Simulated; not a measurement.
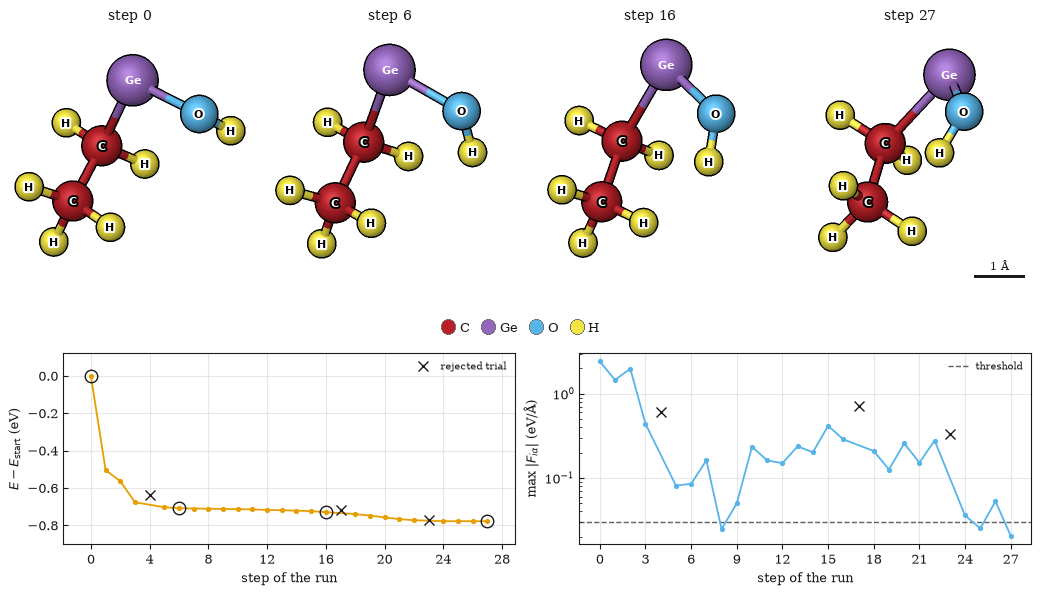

Frames of a relaxation of C2H6GeO (coarse preliminary run), marked on the history of the run. Style: ball-and-stick. Shown from a free direction.

The start comes from a force field.

Method: RKS PBE-D4/def2-SVP. Set-up: force threshold 0.03 eV/Å; at most 200 steps.

Describe the path.

Answer. After 24 accepted moves (27 points after the start) the energy has fallen by 0.777 eV. Largest force component: 2.4 eV/Å at the start, 0.021 eV/Å at the end. The line search rejected the trial steps at points 4, 17, 23 of the run, counted from 0. The forces were under the threshold at step 8 (counted from 0), but the run went on from there. An H atom moves most after the best rigid fit: 1.67 Å. Largest moves by element: H 1.67 Å, Ge 0.99 Å, O 0.32 Å, C 0.30 Å. Some distances before and after: C–Ge 1.938 → 2.043 Å, C–C 1.457 → 1.527 Å, C–H 1.160 → 1.111 Å, C–H 1.074 → 1.115 Å. Bond angles that change, for instance: C–Ge–O 110.9° → 98.7°, Ge–O–H 102.8° → 112.9°, C–C–Ge 108.8° → 117.4°. Among other motions, groups turn about C–Ge by about 65°, Ge–O by about 55°. The run took 17 s on 4 threads of Intel Xeon 6975P-C, on a shared host. From step 0 to 6: an H atom moves most (0.58 Å), energy −0.707 eV. From step 6 to 16: an H atom moves most (0.69 Å), energy −0.022 eV. From step 16 to 27: an H atom moves most (0.71 Å), energy −0.048 eV.
